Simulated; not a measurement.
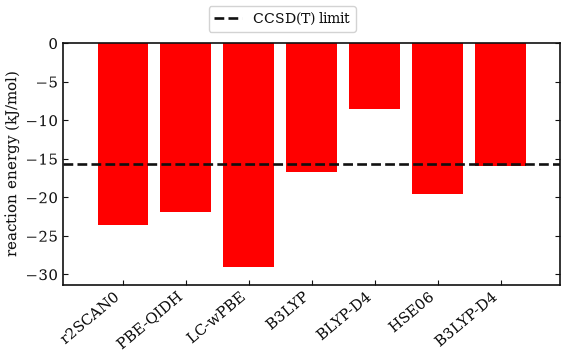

Electronic reaction energy of CH₄IInO (O[CH2][InH][I]) + BN₂H₅ (NBN) → CH₇BN₂O (NB(N)CO) + InH₂I ([InH2][I]) (SMILES in brackets) at several levels (functionals in def2-TZVPP unless a basis is named), isolated molecules at PBE0-D4 triple-zeta geometries, minima by their frequencies, no zero-point or thermal terms. The line is frozen-core CCSD(T) at the basis limit (MP2 extrapolated from triple and quadruple zeta, plus CCSD(T) less MP2 in a smaller set). PBE-QIDH holds a correlation term that converges slowly with the basis, so part of the distance to the limit is basis error. No dispersion term is added to r2SCAN0, PBE-QIDH, LC-wPBE, B3LYP and HSE06. Core potentials past Kr. The limit lies 4.5 kJ/mol from CCSD(T)/def2-TZVPP, so the line itself is uncertain by a part of that.

Question: What range do the values span, the line included?

Answer: From −29.0 kJ/mol (LC-wPBE) to −8.6 kJ/mol (BLYP-D4).

Question: Give the values.

Answer:
```csv
level,kJ/mol,less CCSD(T) limit
r2SCAN0,−23.6,−7.9
PBE-QIDH,−22.0,−6.3
LC-wPBE,−29.0,−13.4
B3LYP,−16.7,−1.0
BLYP-D4,−8.6,7.1
HSE06,−19.6,−3.9
B3LYP-D4,−15.9,−0.2
CCSD(T) limit,−15.7,0.0
```

Known limits of this run: outer-core shells are correlated without core-valence functions, which makes the correlated values less sure; spin-orbit coupling is left out, and with In and I it can shift these values; one conformer of each flexible molecule.
